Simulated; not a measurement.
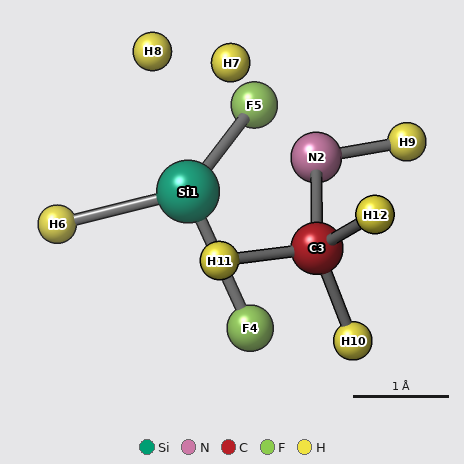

**Figure 1.** The structure as given in the input (ball-and-stick view, seen at an oblique angle; atoms are numbered from 1 in the order of the input). Bond lengths as drawn: C–H 1.09 Å, C–N 1.45 Å, F–Si 1.59 to 1.62 Å, H–N 1.02 Å and H–Si 1.44 Å.

## Geometry relaxation, with input and output: CH7F2NSi

- system: CH7F2NSi
- method: RKS PBE-D4/def2-SVP

The input holds or restrains some coordinates. It belongs to a series of runs on one base structure; here: pulled along the bonds that form and break, towards end B. Figures and captions count atoms from 1; the log counts them from 0 in places.

Input:
```yaml
crystal:
  periodic: [false, false, false]
  atoms:
    - { symbol: Si, position_ang: [-0.8019, 0.92, 0.8689] }
    - { symbol: "N", position_ang: [0.6812, 0.0235, -0.3533] }
    - { symbol: C, position_ang: [0.3241, -1.2042, -1.0345] }
    - { symbol: F, position_ang: [-1.8398, 1.0882, -0.36] }
    - { symbol: F, position_ang: [-0.1912, 2.3902, 0.9373] }
    - { symbol: H, position_ang: [-1.7547, 0.5796, 1.8919] }
    - { symbol: H, position_ang: [1.1313, -0.0525, 0.9125] }
    - { symbol: H, position_ang: [0.6748, 0.1769, 1.7554] }
    - { symbol: H, position_ang: [1.0972, 0.6706, -1.0173] }
    - { symbol: H, position_ang: [-0.4394, -1.0344, -1.7975] }
    - { symbol: H, position_ang: [-0.0789, -1.8977, -0.2958] }
    - { symbol: H, position_ang: [1.1972, -1.66, -1.5076] }
basis:
  gaussian: { orbitals: def2-SVP }
hamiltonian:
  xc: pbe
  dispersion: d4
relax:
  f_tol: 0.15
  max_steps: 25
  restrain:
    - { distance: [0, 7], at: 1.42, k: 30.0 }
    - { distance: [6, 1], at: 1.02, k: 30.0 }
    - { distance: [0, 1], at: 3.12, k: 30.0 }
    - { distance: [6, 7], at: 1.92, k: 30.0 }
```

Run on 2 threads of Arm Neoverse V1, 24 GiB of memory available, shared host.

Launch command:
```bash
dft run input.yaml --threads 2 --pin off --max-ram 3072MiB --backend cpu --events-out ev --progress --plain --runs-dir out
```

What the program printed:
```
The last accepted step is kept in [file] (removed where the run ends without a failure and the disk answers)
Engine: dft, aarch64-unknown-linux-gnu
Functional definition: PBE
  parameter kappa = 0.804
  parameter beta = 0.06672455060314922
  exchange = pbe_x(kappa = kappa, mu = beta*pi^2/3)
  correlation = pbe_c(beta = beta)
1228 factors; their error is unknown
mean field evaluation 1: about -15921.8544 eV, gradient 7.0e1 eV
mean field evaluation 2: about -15885.3858 eV, gradient 1.4e2 eV
mean field evaluation 4: about -15931.6491 eV, gradient 1.2e1 eV
mean field evaluation 8: about -15931.8957 eV, gradient 2.1e-1 eV
mean field evaluation 16: about -15931.8167 eV, gradient 6.0e-4 eV
mean field -15931.81671043 eV, -585.4834651350 hartree, gradient 3.7e-5 eV, S^2 0.000000; 0 other end points of the search recorded, 0 dependent functions left out
the calculation of the forces begins
reference -15931.81674604 eV, -585.4834664437 hartree; 26, 26 occupied and 83, 83 virtual orbitals, 1228 factors
relax step   1: F+E_penalty+E_count = -15932.04678888 eV  Δ(F+E_penalty+E_count) = +0.000e0 eV  max|allowed force component| = 2.652e0 eV/Å  E_restraint = 32.78319062 eV  max|allowed force component, restraints' pulls added| = 3.450e1 eV/Å  Δτ_max = 0.0000 Å  (29 SCF iters, accepted)
  distance Si 0 - H 7 = 1.8758 Å
  distance H 6 - N 1 = 1.3456 Å
  distance Si 0 - N 1 = 2.1206 Å
  distance H 6 - H 7 = 0.9856 Å
these checks for a lower state are left out or cut short: starts, cluster_reference, orbital_swaps, neighbouring_geometries, increment
1228 factors; their error is unknown
mean field -15931.81626633 eV, -585.4834488149 hartree, gradient 2.3e-5 eV, S^2 0.000000; 0 other end points of the search recorded, 0 dependent functions left out
[... from here on the field's lines of each further geometry are left out, up to the last ...]
relax step   2: F+E_penalty+E_count = -15932.03459652 eV  Δ(F+E_penalty+E_count) = +1.219e-2 eV  max|allowed force component| = 3.813e0 eV/Å  E_restraint = 16.01410226 eV  max|allowed force component, restraints' pulls added| = 2.305e1 eV/Å  Δτ_max = 0.1949 Å  (35 SCF iters, accepted)
relax step   3: F+E_penalty+E_count = -15932.13336719 eV  Δ(F+E_penalty+E_count) = -9.877e-2 eV  max|allowed force component| = 3.434e0 eV/Å  E_restraint = 5.23387195 eV  max|allowed force component, restraints' pulls added| = 9.570e0 eV/Å  Δτ_max = 0.1947 Å  (35 SCF iters, accepted)
relax step   4: F+E_penalty+E_count = -15932.43250476 eV  Δ(F+E_penalty+E_count) = -2.991e-1 eV  max|allowed force component| = 2.969e0 eV/Å  E_restraint = 0.53561550 eV  max|allowed force component, restraints' pulls added| = 4.216e0 eV/Å  Δτ_max = 0.1950 Å  (34 SCF iters, accepted)
relax step   5: F+E_penalty+E_count = -15932.75598596 eV  Δ(F+E_penalty+E_count) = -3.235e-1 eV  max|allowed force component| = 4.125e0 eV/Å  E_restraint = 0.04335829 eV  max|allowed force component, restraints' pulls added| = 4.177e0 eV/Å  Δτ_max = 0.1947 Å  (35 SCF iters, accepted)
relax step   6: F+E_penalty+E_count = -15933.23304704 eV  Δ(F+E_penalty+E_count) = -4.771e-1 eV  max|allowed force component| = 9.627e-1 eV/Å  E_restraint = 0.03242123 eV  max|allowed force component, restraints' pulls added| = 6.691e-1 eV/Å  Δτ_max = 0.1433 Å  (27 SCF iters, accepted)
relax step   7: F+E_penalty+E_count = -15933.41921931 eV  Δ(F+E_penalty+E_count) = -1.862e-1 eV  max|allowed force component| = 1.015e0 eV/Å  E_restraint = 0.02425434 eV  max|allowed force component, restraints' pulls added| = 6.629e-1 eV/Å  Δτ_max = 0.1998 Å  (27 SCF iters, accepted)
relax step   8: F+E_penalty+E_count = -15933.52199080 eV  Δ(F+E_penalty+E_count) = -1.028e-1 eV  max|allowed force component| = 9.499e-1 eV/Å  E_restraint = 0.01983983 eV  max|allowed force component, restraints' pulls added| = 5.316e-1 eV/Å  Δτ_max = 0.2000 Å  (27 SCF iters, accepted)
relax step   9: F+E_penalty+E_count = -15933.58517242 eV  Δ(F+E_penalty+E_count) = -6.318e-2 eV  max|allowed force component| = 7.862e-1 eV/Å  E_restraint = 0.02699298 eV  max|allowed force component, restraints' pulls added| = 4.016e-1 eV/Å  Δτ_max = 0.1949 Å  (27 SCF iters, accepted)
relax step  10: F+E_penalty+E_count = -15933.58730484 eV  Δ(F+E_penalty+E_count) = -2.132e-3 eV  max|allowed force component| = 7.162e-1 eV/Å  E_restraint = 0.01252479 eV  max|allowed force component, restraints' pulls added| = 2.950e-1 eV/Å  Δτ_max = 0.1210 Å  (28 SCF iters, accepted)
the calculation of the forces begins
reference -15933.40185499 eV, -585.5417181231 hartree; 26, 26 occupied and 83, 83 virtual orbitals, 1228 factors
relax step  11: F+E_penalty+E_count = -15933.60738405 eV  Δ(F+E_penalty+E_count) = -2.008e-2 eV  max|allowed force component| = 6.050e-1 eV/Å  E_restraint = 0.01318345 eV  max|allowed force component, restraints' pulls added| = 8.467e-2 eV/Å  Δτ_max = 0.1131 Å  (28 SCF iters, accepted)
  distance Si 0 - H 7 = 1.4487 Å
  distance H 6 - N 1 = 1.0215 Å
  distance Si 0 - N 1 = 3.1207 Å
  distance H 6 - H 7 = 1.9271 Å
1228 factors; their error is unknown
mean field evaluation 96: about -15923.6660 eV, gradient 6.9e1 eV
```

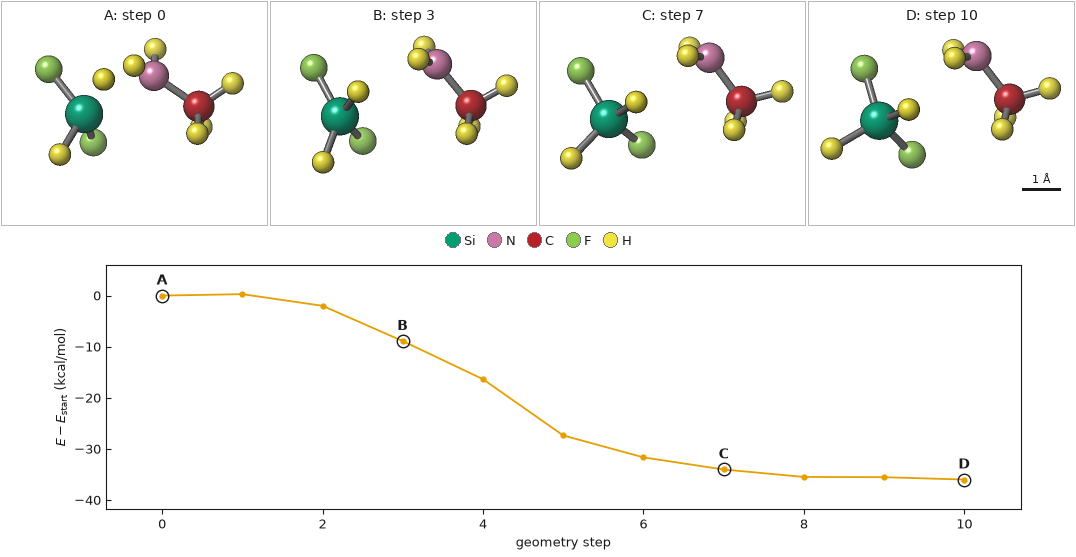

**Figure 2.** Frames of the restrained relaxation (ball-and-stick view, seen at a tilt) above the curves, on which the letters mark them (the first geometry is step 0 here and step 1 in the log).

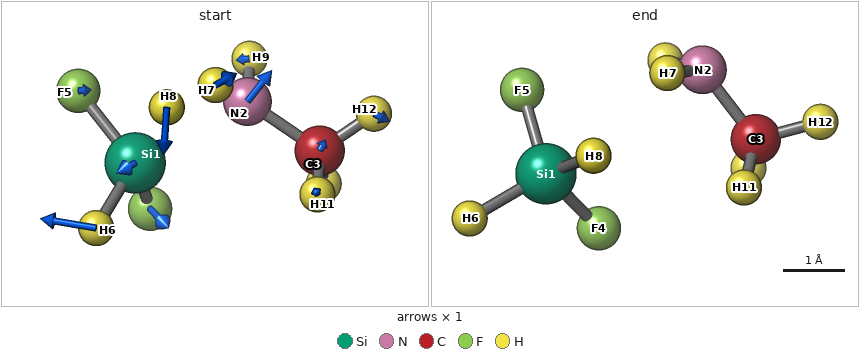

**Figure 3.** Before (left) and after (right) the restrained relaxation, at one scale (ball-and-stick view, seen at a tilt). The blue arrows give the displacements, at true length. The atom that moves furthest after the best rigid fit is H6 (0.97 Å). Largest moves by element: H 0.97 Å, F 0.75 Å, N 0.67 Å, Si 0.43 Å, C 0.22 Å. Among the contacts that change: Si1–H8 1.876 → 1.449 Å, N2–H7 1.346 → 1.021 Å, Si1–H6 1.439 → 1.491 Å, Si1–F5 1.593 → 1.630 Å. New bonds form: N2–H7 (1.35 → 1.02 Å), Si1–H8 (1.88 → 1.45 Å). Among the angles that change: F4–Si1–H6 98.0° → 107.4°, F5–Si1–H6 116.2° → 107.7°, F4–Si1–F5 100.5° → 108.0°. The energy falls by 36.0 kcal/mol in 10 geometry steps. The largest force component goes from 2.7 to 0.6 eV/Å. (Atoms are counted from 1 in the order of the input.)

```
mean field -15933.40181981 eV, -585.5417168305 hartree, gradient 2.2e-5 eV, S^2 0.000000; 1 other end points of the search recorded, 0 dependent functions left out
the calculation of the forces begins
reference -15933.40185499 eV, -585.5417181231 hartree; 26, 26 occupied and 83, 83 virtual orbitals, 1228 factors
Total energy: -15933.60741922 eV, -585.5492724695 hartree
Atom 0 at    -0.993835     0.961848     1.255204 Å, force    -0.579939     0.543219    -0.297424 eV/Å
Atom 1 at     1.304654    -0.077922    -0.581735 Å, force     0.039810    -0.089356    -0.063423 eV/Å
Atom 2 at     0.522601    -1.184003    -1.123833 Å, force    -0.036212     0.084670    -0.034757 eV/Å
Atom 3 at    -1.842948     0.402960    -0.018448 Å, force    -0.022785     0.002010     0.022087 eV/Å
Atom 4 at    -0.131289     2.252705     0.757069 Å, force     0.026601     0.063975     0.006198 eV/Å
Atom 5 at    -1.974639     1.436799     2.272568 Å, force    -0.026250     0.033267     0.035066 eV/Å
Atom 6 at     1.336556    -0.077157     0.439249 Å, force     0.171563     0.026081    -0.077413 eV/Å
Atom 7 at    -0.091206    -0.065460     1.733480 Å, force     0.389086    -0.604954     0.434866 eV/Å
Atom 8 at     0.983845     0.839926    -0.891947 Å, force     0.001636     0.078856     0.007950 eV/Å
Atom 9 at    -0.261310    -0.824721    -1.821008 Å, force     0.007381    -0.032768    -0.024646 eV/Å
Atom 10 at    -0.012175    -1.761702    -0.338384 Å, force    -0.006641    -0.026292     0.015060 eV/Å
Atom 11 at     1.159646    -1.903073    -1.682216 Å, force     0.035749    -0.078707    -0.023566 eV/Å
Dipole moment:    -0.179886    -0.068376     0.331607 e Å
```

Trajectory as extended XYZ (Å, eV, eV/Å), 11 frames, from step=1 to step=11:
```
12
Properties=species:S:1:pos:R:3:forces:R:3 step=1 energy=-15932.04679
Si   -0.8019    0.9200    0.8689    2.6523  -1.1919  -1.4129
N     0.6812    0.0235   -0.3533   -0.8704   0.1230   1.3693
C     0.3241   -1.2042   -1.0345    0.1459   0.3011   0.1612
F    -1.8398    1.0882   -0.3600   -0.8320  -0.2196  -0.8913
F    -0.1912    2.3902    0.9373    0.5815   1.3327   0.4086
H    -1.7547    0.5796    1.8919   -0.5279  -0.4689   0.9901
H     1.1313   -0.0525    0.9125   -0.5274   0.2336  -1.3380
H     0.6748    0.1769    1.7554   -0.5827   0.1146   1.4053
H     1.0972    0.6706   -1.0173    0.2647   0.6611  -0.3599
H    -0.4394   -1.0344   -1.7975   -0.4712   0.0467  -0.4251
H    -0.0789   -1.8977   -0.2958   -0.2521  -0.5915   0.3580
H     1.1972   -1.6600   -1.5076    0.4194  -0.3408  -0.2652
12
Properties=species:S:1:pos:R:3:forces:R:3 step=2 energy=-15932.03460
Si   -0.8386    0.9527    0.9729    3.3663  -1.1147  -1.8335
N     0.8090   -0.0447   -0.3999   -1.3765   1.1676   3.8128
C     0.3280   -1.2159   -1.0437    0.7273  -0.5728  -0.0392
F    -1.8312    1.0817   -0.3457    0.1366  -0.4784  -0.0144
F    -0.1860    2.4066    0.9464    0.3734   1.5663   0.2535
H    -1.7721    0.5752    1.9163   -1.9533  -0.5047   1.8168
H     1.1854   -0.0834    0.7443   -0.7224   0.1737  -3.1459
H     0.5218    0.2521    1.8499   -1.0388   0.2187   0.0805
H     1.1068    0.6784   -1.0333    0.7604   0.6616  -0.3111
H    -0.4431   -1.0323   -1.8004   -0.3156   0.2981  -0.2215
H    -0.0799   -1.9019   -0.2932   -0.1843  -0.4116   0.2301
H     1.1999   -1.6683   -1.5135    0.2269  -1.0037  -0.6282
12
Properties=species:S:1:pos:R:3:forces:R:3 step=3 energy=-15932.13337
Si   -0.8794    0.9968    1.1032    3.4236  -0.4169  -3.4336
N     0.9374   -0.1089   -0.4403   -1.2333   1.9976   2.2585
C     0.3412   -1.2300   -1.0484    0.6180  -0.8943  -0.3134
F    -1.8127    1.0703   -0.3270    0.9485  -0.6393   1.1561
F    -0.1841    2.4309    0.9511    0.1165   1.4989   0.3184
H    -1.8167    0.5702    1.9534   -3.2656  -0.6371   2.5677
H     1.2532   -0.1254    0.5667   -0.0431   0.0703  -1.6368
H     0.3627    0.3299    1.8925   -0.8862   0.1045  -0.2838
H     1.1217    0.6877   -1.0355    0.5029   0.3615   0.0970
H    -0.4432   -1.0254   -1.7986   -0.0944   0.3643   0.0335
H    -0.0811   -1.9058   -0.2908   -0.1023  -0.2940   0.1451
H     1.2009   -1.6902   -1.5263    0.0153  -1.5156  -0.9087
12
Properties=species:S:1:pos:R:3:forces:R:3 step=4 energy=-15932.43251
Si   -0.9149    1.0697    1.2191   -0.0442  -0.1644  -2.9693
N     1.1067   -0.1683   -0.5167   -0.9383   1.5737  -0.3476
C     0.3755   -1.2632   -1.0739    0.5526  -0.3163  -0.2067
F    -1.7652    1.0415   -0.2739    1.1109  -0.5660   1.5112
F    -0.1995    2.4995    0.9709   -0.1964   0.9431   0.5256
H    -1.9652    0.5692    2.0561   -1.3876   0.4002   0.9452
H     1.3408   -0.1599    0.4533    0.2940   0.1693   0.6303
H     0.2102    0.4041    1.8742    0.6194  -0.6740   0.1280
H     1.1400    0.7100   -1.0406    0.1207  -0.1481   0.3749
H    -0.4393   -1.0072   -1.7885    0.1682   0.2666   0.1617
H    -0.0748   -1.9084   -0.2931    0.0718  -0.0776   0.0270
H     1.1856   -1.7867   -1.5869   -0.3714  -1.4068  -0.7802
12
Properties=species:S:1:pos:R:3:forces:R:3 step=5 energy=-15932.75599
Si   -0.9668    1.0872    1.2256    2.1207   1.4394   3.1413
N     1.2066   -0.1763   -0.5697   -0.6258   0.0877  -0.9311
C     0.4206   -1.2970   -1.1071    0.6403   0.6170   0.2433
F    -1.6432    0.9682   -0.1410   -1.6420  -0.9620  -4.1250
F    -0.2691    2.5919    1.0342   -0.7254  -0.5587   0.6828
H    -2.0950    0.6576    2.0951   -0.3479   0.6849   0.4501
H     1.3719   -0.1352    0.4216    0.0705   0.1108   0.3591
H     0.1623    0.3897    1.8340    0.5354  -0.6506   0.0049
H     1.1490    0.7308   -1.0514   -0.0019  -0.3815   0.3446
H    -0.4170   -0.9795   -1.7714    0.2216   0.0613   0.0492
H    -0.0491   -1.8999   -0.2983    0.1417  -0.0016  -0.0088
H     1.1297   -1.9371   -1.6716   -0.3872  -0.4466  -0.2103
12
Properties=species:S:1:pos:R:3:forces:R:3 step=6 energy=-15933.23305
Si   -0.9445    1.0696    1.2716   -0.9627   0.6256  -0.3806
N     1.2480   -0.1849   -0.6153    0.0348   0.2811  -0.3929
C     0.4396   -1.2842   -1.1115    0.0718   0.0951  -0.0524
F    -1.5815    0.8670   -0.2216    0.2589  -0.4831   0.0391
F    -0.3674    2.5938    1.1316   -0.2915   0.0272   0.4189
H    -2.1440    0.7317    2.1409    0.2287   0.5648  -0.0516
H     1.3499   -0.0958    0.3902    0.0687   0.0855  -0.0061
H     0.1870    0.3789    1.8587    0.6341  -0.7448   0.0721
H     1.1935    0.7144   -1.1147   -0.0570  -0.4220   0.3306
H    -0.3827   -0.9346   -1.7807    0.1798  -0.0918   0.0515
H    -0.0693   -1.8287   -0.2799    0.1465   0.0197  -0.1014
H     1.0712   -2.0269   -1.6694   -0.3122   0.0429   0.0726
12
Properties=species:S:1:pos:R:3:forces:R:3 step=7 energy=-15933.41922
Si   -0.9563    1.0572    1.2595   -1.0150   0.6061  -0.0609
N     1.2521   -0.1668   -0.6196    0.1500   0.3456  -0.3215
C     0.4615   -1.2776   -1.1121    0.0440   0.0774   0.0009
F    -1.5892    0.7818   -0.2183    0.1388  -0.3267   0.0187
F    -0.3605    2.5675    1.1416   -0.0271   0.0943   0.1698
H    -2.1382    0.9255    2.1892    0.1474   0.2931  -0.1062
H     1.4053   -0.1019    0.3854    0.0264   0.0306  -0.1768
H     0.1240    0.2499    1.7855    0.5607  -0.6929   0.1319
H     1.1139    0.7455   -1.0752    0.0161  -0.3821   0.2923
H    -0.3637   -0.9316   -1.7730    0.1005  -0.0721   0.0041
H    -0.0331   -1.8321   -0.2830    0.0415  -0.0329  -0.0153
H     1.0843   -2.0173   -1.6799   -0.1833   0.0595   0.0630
12
Properties=species:S:1:pos:R:3:forces:R:3 step=8 energy=-15933.52199
Si   -0.9686    1.0257    1.2497   -0.9499   0.6356  -0.1056
N     1.2785   -0.1401   -0.6111    0.1539   0.2911  -0.2648
C     0.4829   -1.2433   -1.1095   -0.0503  -0.0744  -0.0486
F    -1.6770    0.6414   -0.1689    0.1389  -0.1683   0.0427
F    -0.2826    2.4869    1.0326    0.0689  -0.0154   0.0261
H    -2.1034    1.1194    2.2241    0.0565   0.1550  -0.0124
H     1.4096   -0.1002    0.3975    0.0680   0.0624  -0.0810
H     0.0414    0.1130    1.7413    0.4879  -0.6503   0.2234
H     1.0751    0.7823   -1.0137    0.0341  -0.2484   0.2032
H    -0.3479   -0.8909   -1.7567    0.0627  -0.0556  -0.0232
H    -0.0034   -1.8200   -0.2898    0.0366   0.0135   0.0016
H     1.0954   -1.9739   -1.6956   -0.1072   0.0547   0.0386
12
Properties=species:S:1:pos:R:3:forces:R:3 step=9 energy=-15933.58517
Si   -0.9806    0.9910    1.2664   -0.6372   0.7862  -0.1652
N     1.2733   -0.0936   -0.6136    0.1870   0.1551  -0.1287
C     0.5018   -1.2155   -1.1163   -0.0845  -0.0977  -0.0184
F    -1.6961    0.5027   -0.1183   -0.0457   0.0664   0.1635
F    -0.1584    2.3754    0.9465   -0.1641  -0.3257   0.0642
H    -2.0911    1.3120    2.2512    0.3136  -0.0436  -0.2668
H     1.3587   -0.0522    0.4024    0.1014   0.0410  -0.1232
H    -0.0440   -0.0179    1.7418    0.2917  -0.4907   0.3642
H     1.0183    0.8249   -0.9898    0.0044  -0.1636   0.1101
H    -0.3216   -0.8877   -1.7830    0.0106  -0.0140  -0.0096
H     0.0159   -1.7943   -0.2978    0.0075   0.0249  -0.0216
H     1.1238   -1.9446   -1.6896    0.0153   0.0617   0.0314
12
Properties=species:S:1:pos:R:3:forces:R:3 step=10 energy=-15933.58730
Si   -0.9812    0.9648    1.2502   -0.6002   0.7162  -0.1842
N     1.3095   -0.0880   -0.5957   -0.1021   0.0363  -0.1539
C     0.5084   -1.1901   -1.1143    0.2375  -0.1886  -0.0766
F    -1.7862    0.4427   -0.0670    0.0137   0.0275   0.0056
F    -0.1290    2.3012    0.8592    0.0273  -0.0999  -0.0778
H    -1.9997    1.3913    2.2485   -0.0849   0.0062   0.0629
H     1.3212   -0.0501    0.4251    0.1326   0.0803  -0.0701
H    -0.0875   -0.0640    1.7389    0.4239  -0.6352   0.3805
H     0.9725    0.8024   -0.9592    0.1157   0.2950   0.1283
H    -0.2924   -0.8456   -1.7990    0.0185  -0.0086  -0.0081
H     0.0049   -1.7674   -0.3118   -0.0495  -0.0820   0.0381
H     1.1593   -1.8970   -1.6751   -0.1325  -0.1471  -0.0446
12
Properties=species:S:1:pos:R:3:forces:R:3 step=11 energy=-15933.60738
Si   -0.9938    0.9618    1.2552   -0.5799   0.5432  -0.2974
N     1.3047   -0.0779   -0.5817    0.0398  -0.0894  -0.0634
C     0.5226   -1.1840   -1.1238   -0.0362   0.0847  -0.0348
F    -1.8429    0.4030   -0.0184   -0.0228   0.0020   0.0221
F    -0.1313    2.2527    0.7571    0.0266   0.0640   0.0062
H    -1.9746    1.4368    2.2726   -0.0262   0.0333   0.0351
H     1.3366   -0.0772    0.4392    0.1716   0.0261  -0.0774
H    -0.0912   -0.0655    1.7335    0.3891  -0.6050   0.4349
H     0.9838    0.8399   -0.8919    0.0016   0.0789   0.0080
H    -0.2613   -0.8247   -1.8210    0.0074  -0.0328  -0.0246
H    -0.0122   -1.7617   -0.3384   -0.0066  -0.0263   0.0151
H     1.1596   -1.9031   -1.6822    0.0357  -0.0787  -0.0236
```

Results in brief:

- outcome: converged under the restraints of the input
- total energy: −15933.6074 eV
- mean-field energy: −15933.4019 eV
- largest force (length of the vector) at the end, held atoms and coordinates included: 0.848 eV/Å
- wall time: 27 s (CPU time 53 s)
- peak memory: 0.15 GiB
